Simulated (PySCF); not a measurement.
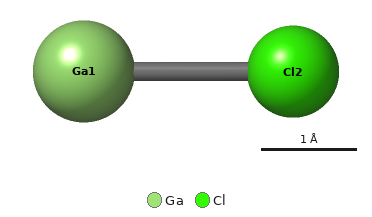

Fig. 1: The starting structure (ball-and-stick view, seen on its broad side; atoms are numbered from 1 in the order of the input). Sticks mark near contacts. Bond lengths as drawn: Cl–Ga 2.20 Å.

Geometry relaxation of GaCl

System: GaCl.
Method: PBE0-D3(BJ)/def2-TZVPD geometry optimisation, gas phase (PySCF 2.14.0).

Output
```
step   0  E = -2384.72971382  max force = 0.002780
step   1  E = -2384.72974674  max force = 0.001391
step   2  E = -2384.72975686  max force = 0.000556
step   3  E = -2384.72975877  max force = 0.000013
optimisation converged
```

Trajectory as extended XYZ (Å, eV, eV/Å), 4 frames, from step=0 to step=3
```
2
Properties=species:S:1:pos:R:3:forces:R:3 step=0 energy=-64891.80080
Ga   -0.1693    0.0906   -0.0272    0.1430  -0.0884   0.0239
Cl   -2.0269    1.2337   -0.3361   -0.1430   0.0884  -0.0239
2
Properties=species:S:1:pos:R:3:forces:R:3 step=1 energy=-64891.80169
Ga   -0.1579    0.0840   -0.0254   -0.0716   0.0437  -0.0118
Cl   -2.0332    1.2403   -0.3378    0.0716  -0.0437   0.0118
2
Properties=species:S:1:pos:R:3:forces:R:3 step=2 energy=-64891.80197
Ga   -0.1600    0.0850   -0.0257   -0.0286   0.0172  -0.0047
Cl   -2.0312    1.2393   -0.3375    0.0286  -0.0172   0.0047
2
Properties=species:S:1:pos:R:3:forces:R:3 step=3 energy=-64891.80202
Ga   -0.1614    0.0856   -0.0258    0.0003  -0.0007   0.0001
Cl   -2.0297    1.2387   -0.3374   -0.0003   0.0007  -0.0001
```

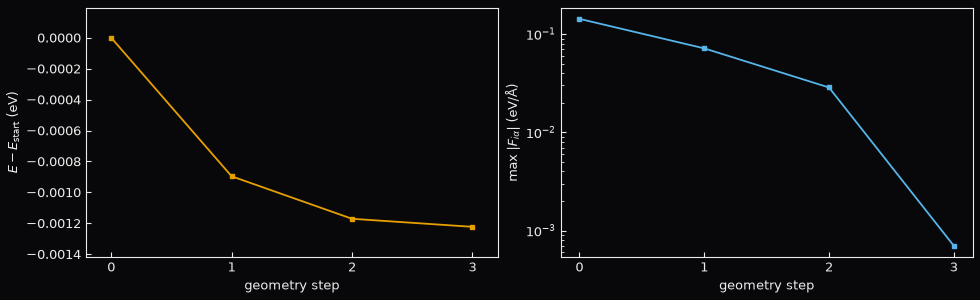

Fig. 2: Progress of the relaxation, step by step (steps are counted from 0). The largest moves after the best rigid fit, 0.007 Å, are those of Ga1 and Cl2. By element the largest moves are Cl 0.007 Å, Ga 0.007 Å. Distances before and after: Ga1–Cl2 2.203 → 2.218 Å. After 3 geometry steps the energy has fallen by 0.001 eV. The largest force component goes from 0.14 to 0.0007 eV/Å. (Atoms are counted from 1 in the order of the input.)

This output came from the following input.

The input
```
{"job": {"xc": "PBE0", "basis": "def2-TZVPD", "d3": "d3bj", "grid": 3, "kind": "geom", "shake": 0.01}, "charge": 0, "multiplicity": 1, "parts": [{"atoms": "0-0", "charge": 1, "multiplicity": 1}, {"atoms": "1-1", "charge": -1, "multiplicity": 1}]}
Ga    -0.169246     0.090626    -0.027154
Cl    -2.026926     1.233689    -0.336104
```

The first line tells a small driver script what to run in PySCF; the rest is the geometry in Å.

Launched with:
```bash
OMP_NUM_THREADS=1 python <driver script> task.json out
```

Summary

- outcome: converged
- total energy: −2384.729759 hartree
- dipole moment: 2.42 D
- point group: Cinfv
- hardware: 1 CPU thread, shared host
- wall time: 16 s
- peak memory: 0.4 GiB

Hardware: one thread of Arm Neoverse N1. The machine was shared with other jobs.
